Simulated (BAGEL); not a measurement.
**One shape, several levels: quartet C4H4F**

We compute a comparison of 3 runs (UHF/STO-3G, ROHF/6-31G*, UHF/6-31G*) of quartet C4H4F. 

The results are computed with BAGEL 1.2.2.

20 further runs of the same task are left out: 20 set aside as unsound or not needed.

## Step 1: The molecule

C4H4F: 9 atoms, total charge 0, spin state quartet. As SMILES of the parent species, `C=C1C[C]1F`. Geometry: relaxed at GFN2-xTB. That shape belongs to the parent species and isn't relaxed for this state.

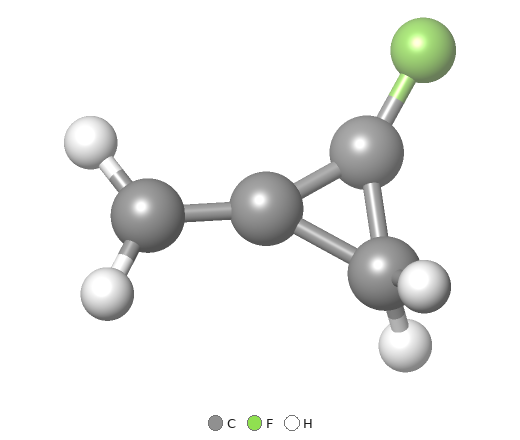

The structure, seen from a chosen angle (carbon grey, fluorine green, hydrogen white).

## Step 2: The energy at UHF/STO-3G (density fitting with qzvpp-jkfit) (run 1)

job.json reads:

```json
{ "bagel" : [

{
  "title" : "molecule",
  "basis" : "sto-3g",
  "df_basis" : "qzvpp-jkfit",
  "angstrom" : true,
  "geometry" : [
    { "atom" : "C", "xyz" : [      -1.476440,       0.509640,      -0.386210 ] },
    { "atom" : "C", "xyz" : [      -0.214720,       0.109230,      -0.178030 ] },
    { "atom" : "C", "xyz" : [       0.758040,      -0.547440,       0.790200 ] },
    { "atom" : "C", "xyz" : [       1.062650,      -0.105950,      -0.577610 ] },
    { "atom" : "F", "xyz" : [       2.072390,       0.275080,      -1.346890 ] },
    { "atom" : "H", "xyz" : [      -1.775050,       0.934810,      -1.328120 ] },
    { "atom" : "H", "xyz" : [      -2.220320,       0.417720,       0.384090 ] },
    { "atom" : "H", "xyz" : [       0.670650,      -1.609710,       0.997590 ] },
    { "atom" : "H", "xyz" : [       1.122800,       0.016600,       1.644980 ] }
  ]
},

{
  "title" : "uhf",
  "charge" : 0,
  "nopen" : 3
},

{
  "title" : "print",
  "file" : "orbitals.molden",
  "orbitals" : true
}

]}
```

Launch:

```sh
$ BAGEL_NUM_THREADS=1 BAGEL job.json > job.out
```

Output:

```text
* using 1 threads per process

  ===============================================================
  ===============================================================

  *** Geometry ***

  { "atom" : "C", "xyz" : [     -2.790067,      0.963080,     -0.729831 ] },
  { "atom" : "C", "xyz" : [     -0.405762,      0.206415,     -0.336428 ] },
  { "atom" : "C", "xyz" : [      1.432488,     -1.034512,      1.493262 ] },
  { "atom" : "C", "xyz" : [      2.008117,     -0.200216,     -1.091525 ] },
  { "atom" : "F", "xyz" : [      3.916250,      0.519826,     -2.545253 ] },
  { "atom" : "H", "xyz" : [     -3.354358,      1.766535,     -2.509783 ] },
  { "atom" : "H", "xyz" : [     -4.195797,      0.789376,      0.725825 ] },
  { "atom" : "H", "xyz" : [      1.267345,     -3.041911,      1.885172 ] },
  { "atom" : "H", "xyz" : [      2.121784,      0.031369,      3.108562 ] },

  Number of auxiliary basis functions:      449

  Since a DF basis is specified, we compute 2- and 3-index integrals:
    o Being stored without compression. Storage requirement is 0.003 GB

  Number of basis functions:       29
  Number of electrons      :       37

    * METHOD: MOLECULE                             0.15

  *** Open-shell HF ***

  === Nuclear Repulsion ===
   151.7111462151

      * DIIS with orbital gradients will be used.

  === UHF iteration (sto-3g) ===
      0       -249.50638114          0.02623818           0.03
      1       -249.60700255          0.00958716           0.03
      2       -249.62473295          0.00369862           0.03
      3       -249.62987476          0.00188501           0.03
      4       -249.63228075          0.00089031           0.03
      5       -249.63307590          0.00023502           0.03
      6       -249.63315725          0.00007618           0.03
      7       -249.63317163          0.00002941           0.03
      8       -249.63317452          0.00001642           0.03
      9       -249.63317581          0.00000712           0.03
     10       -249.63317597          0.00000355           0.03
     11       -249.63317599          0.00000175           0.03
     12       -249.63317599          0.00000091           0.03
     13       -249.63317599          0.00000041           0.03
     14       -249.63317599          0.00000018           0.03
     15       -249.63317599          0.00000009           0.03
     16       -249.63317599          0.00000004           0.03
     17       -249.63317599          0.00000002           0.03
     18       -249.63317599          0.00000001           0.03
     19       -249.63317599          0.00000001           0.03
    * SCF iteration converged.

    * S^2 (UHF) is 3.7877

    * Permanent dipole moment:
           (    0.306891,    -0.024631,    -0.260651) a.u.

    * METHOD: UHF                                  0.70

    * METHOD: PRINT                                0.00

  ===============================================================
```

Run time: 0.99 s. Hardware: 1 thread of Arm Neoverse V1, shared host.

## Step 3: A single-point energy at ROHF/6-31G(d) (density fitting with qzvpp-jkfit, spherical functions) (run 2)

input.json reads:

```json
{ "bagel" : [

{
  "title" : "molecule",
  "basis" : "6-31gs.json",
  "df_basis" : "qzvpp-jkfit",
  "angstrom" : true,
  "geometry" : [
    { "atom" : "C", "xyz" : [   -1.476440,    0.509640,   -0.386210 ] },
    { "atom" : "C", "xyz" : [   -0.214720,    0.109230,   -0.178030 ] },
    { "atom" : "C", "xyz" : [    0.758040,   -0.547440,    0.790200 ] },
    { "atom" : "C", "xyz" : [    1.062650,   -0.105950,   -0.577610 ] },
    { "atom" : "F", "xyz" : [    2.072390,    0.275080,   -1.346890 ] },
    { "atom" : "H", "xyz" : [   -1.775050,    0.934810,   -1.328120 ] },
    { "atom" : "H", "xyz" : [   -2.220320,    0.417720,    0.384090 ] },
    { "atom" : "H", "xyz" : [    0.670650,   -1.609710,    0.997590 ] },
    { "atom" : "H", "xyz" : [    1.122800,    0.016600,    1.644980 ] }
  ]
},
{
  "title" : "rohf",
  "nopen" : 3
},
{
  "title" : "print",
  "file" : "orbitals.molden",
  "orbitals" : true
}

]}
```

The basis set 6-31G* is read from a file made from the Basis Set Exchange's data (not shown).

Launch:

```sh
$ BAGEL_NUM_THREADS=1 BAGEL input.json > input.out
```

Output:

```text
* using 1 threads per process

  ===============================================================
  ===============================================================

  *** Geometry ***

  { "atom" : "C", "xyz" : [     -2.790067,      0.963080,     -0.729831 ] },
  { "atom" : "C", "xyz" : [     -0.405762,      0.206415,     -0.336428 ] },
  { "atom" : "C", "xyz" : [      1.432488,     -1.034512,      1.493262 ] },
  { "atom" : "C", "xyz" : [      2.008117,     -0.200216,     -1.091525 ] },
  { "atom" : "F", "xyz" : [      3.916250,      0.519826,     -2.545253 ] },
  { "atom" : "H", "xyz" : [     -3.354358,      1.766535,     -2.509783 ] },
  { "atom" : "H", "xyz" : [     -4.195797,      0.789376,      0.725825 ] },
  { "atom" : "H", "xyz" : [      1.267345,     -3.041911,      1.885172 ] },
  { "atom" : "H", "xyz" : [      2.121784,      0.031369,      3.108562 ] },

  Number of auxiliary basis functions:      449

  Since a DF basis is specified, we compute 2- and 3-index integrals:
    o Being stored without compression. Storage requirement is 0.022 GB

  Number of basis functions:       78
  Number of electrons      :       37

    * METHOD: MOLECULE                             0.21

  *** Open-shell HF ***

  === Nuclear Repulsion ===
   151.7111462151

      * DIIS with orbital gradients will be used.

  === ROHF iteration (6-31gs.json) ===
      0       -252.66831427          0.03215839           0.10
      1       -252.81904941          0.01907457           0.10
      2       -252.86502902          0.01108608           0.11
      3       -252.88632039          0.00314647           0.10
      4       -252.89411933          0.00138913           0.10
      5       -252.89658627          0.00076010           0.10
      6       -252.89739587          0.00032804           0.10
      7       -252.89753829          0.00015986           0.10
      8       -252.89755638          0.00006024           0.10
      9       -252.89754957          0.00002141           0.10
     10       -252.89754384          0.00001209           0.10
     11       -252.89754342          0.00000714           0.10
     12       -252.89754340          0.00000421           0.10
     13       -252.89754333          0.00000233           0.10
     14       -252.89754348          0.00000108           0.10
     15       -252.89754363          0.00000062           0.10
     16       -252.89754367          0.00000026           0.10
     17       -252.89754367          0.00000013           0.10
     18       -252.89754366          0.00000008           0.10
     19       -252.89754366          0.00000004           0.10
     20       -252.89754366          0.00000002           0.10
     21       -252.89754366          0.00000002           0.10
     22       -252.89754366          0.00000001           0.10
    * SCF iteration converged.

    * S^2 (ROHF) is 3.7500

    * Permanent dipole moment:
           (    0.597618,    -0.002126,    -0.530490) a.u.

    * METHOD: ROHF                                 2.51

    * METHOD: PRINT                                0.02

  ===============================================================
```

Wall time 2.9 s (1 thread of Arm Neoverse V1, shared host); peak memory 0.1 GiB.

## Step 4: The energy at UHF/6-31G(d) (density fitting with qzvpp-jkfit, spherical functions) (run 3)

calc.json reads:

```json
{ "bagel" : [

{
  "title" : "molecule",
  "basis" : "6-31gs.json",
  "df_basis" : "qzvpp-jkfit",
  "angstrom" : true,
  "geometry" : [
    { "atom" : "C", "xyz" : [   -1.476440,    0.509640,   -0.386210 ] },
    { "atom" : "C", "xyz" : [   -0.214720,    0.109230,   -0.178030 ] },
    { "atom" : "C", "xyz" : [    0.758040,   -0.547440,    0.790200 ] },
    { "atom" : "C", "xyz" : [    1.062650,   -0.105950,   -0.577610 ] },
    { "atom" : "F", "xyz" : [    2.072390,    0.275080,   -1.346890 ] },
    { "atom" : "H", "xyz" : [   -1.775050,    0.934810,   -1.328120 ] },
    { "atom" : "H", "xyz" : [   -2.220320,    0.417720,    0.384090 ] },
    { "atom" : "H", "xyz" : [    0.670650,   -1.609710,    0.997590 ] },
    { "atom" : "H", "xyz" : [    1.122800,    0.016600,    1.644980 ] }
  ]
},
{
  "title" : "uhf",
  "nopen" : 3
},
{
  "title" : "print",
  "file" : "orbitals.molden",
  "orbitals" : true
}

]}
```

The basis set 6-31G* is read from a file made from the Basis Set Exchange's data (not shown).

Launch:

```sh
$ BAGEL_NUM_THREADS=1 BAGEL calc.json > calc.out
```

Output:

```text
* using 1 threads per process

  ===============================================================
  ===============================================================

  *** Geometry ***

  { "atom" : "C", "xyz" : [     -2.790067,      0.963080,     -0.729831 ] },
  { "atom" : "C", "xyz" : [     -0.405762,      0.206415,     -0.336428 ] },
  { "atom" : "C", "xyz" : [      1.432488,     -1.034512,      1.493262 ] },
  { "atom" : "C", "xyz" : [      2.008117,     -0.200216,     -1.091525 ] },
  { "atom" : "F", "xyz" : [      3.916250,      0.519826,     -2.545253 ] },
  { "atom" : "H", "xyz" : [     -3.354358,      1.766535,     -2.509783 ] },
  { "atom" : "H", "xyz" : [     -4.195797,      0.789376,      0.725825 ] },
  { "atom" : "H", "xyz" : [      1.267345,     -3.041911,      1.885172 ] },
  { "atom" : "H", "xyz" : [      2.121784,      0.031369,      3.108562 ] },

  Number of auxiliary basis functions:      449

  Since a DF basis is specified, we compute 2- and 3-index integrals:
    o Being stored without compression. Storage requirement is 0.022 GB

  Number of basis functions:       78
  Number of electrons      :       37

    * METHOD: MOLECULE                             0.21

  *** Open-shell HF ***

  === Nuclear Repulsion ===
   151.7111462151

      * DIIS with orbital gradients will be used.

  === UHF iteration (6-31gs.json) ===
      0       -252.66831427          0.03215839           0.10
      1       -252.82864080          0.01886117           0.09
      2       -252.87556560          0.01090508           0.10
      3       -252.89641618          0.00304916           0.10
      4       -252.90515925          0.00137785           0.10
      5       -252.90806998          0.00079175           0.10
      6       -252.90926074          0.00034970           0.10
      7       -252.90953840          0.00016751           0.10
      8       -252.90958801          0.00006077           0.10
      9       -252.90959567          0.00002326           0.10
     10       -252.90959669          0.00001397           0.10
     11       -252.90959721          0.00000888           0.10
     12       -252.90959742          0.00000533           0.10
     13       -252.90959749          0.00000266           0.10
     14       -252.90959750          0.00000111           0.10
     15       -252.90959750          0.00000060           0.10
     16       -252.90959750          0.00000029           0.10
     17       -252.90959750          0.00000016           0.10
     18       -252.90959750          0.00000010           0.10
     19       -252.90959750          0.00000007           0.10
     20       -252.90959750          0.00000004           0.10
     21       -252.90959750          0.00000002           0.10
     22       -252.90959750          0.00000002           0.10
     23       -252.90959750          0.00000001           0.10
    * SCF iteration converged.

    * S^2 (UHF) is 3.7850

    * Permanent dipole moment:
           (    0.587551,     0.008641,    -0.529502) a.u.

    * METHOD: UHF                                  2.49

    * METHOD: PRINT                                0.02

  ===============================================================
```

Wall time 2.8 s (1 thread of Arm Neoverse V1, shared host); peak memory 0.1 GiB.

## Step 5: The series

| run | level | energy (Eh) | dipole moment (D) | ⟨S²⟩ | wall time |
| --- | --- | --- | --- | --- | --- |
| 1 | UHF/STO-3G (density fitting with qzvpp-jkfit) | -249.633176 | 1.03 | 3.788 | 0.99 s |
| 2 | ROHF/6-31G* (density fitting with qzvpp-jkfit, spherical functions) | -252.897544 | 2.03 | 3.750 | 2.9 s |
| 3 | UHF/6-31G* (density fitting with qzvpp-jkfit, spherical functions) | -252.909597 | 2.01 | 3.785 | 2.8 s |

## Step 6: Summary of results

| quantity | value |
| --- | --- |
| run 3: total energy | -252.90960 Eh |
| run 3: dipole moment | 2.01 D |
| run 3: ⟨S²⟩ | 3.785 |

**Reading.** The dipole moment (its size) runs from 1.03 D (UHF/STO-3G) to 2.03 D (ROHF/6-31G*). The two ends differ in method and basis. In run 1 the basis is minimal, so the values are rough. All runs together took 6.7 s, the longest 2.9 s.
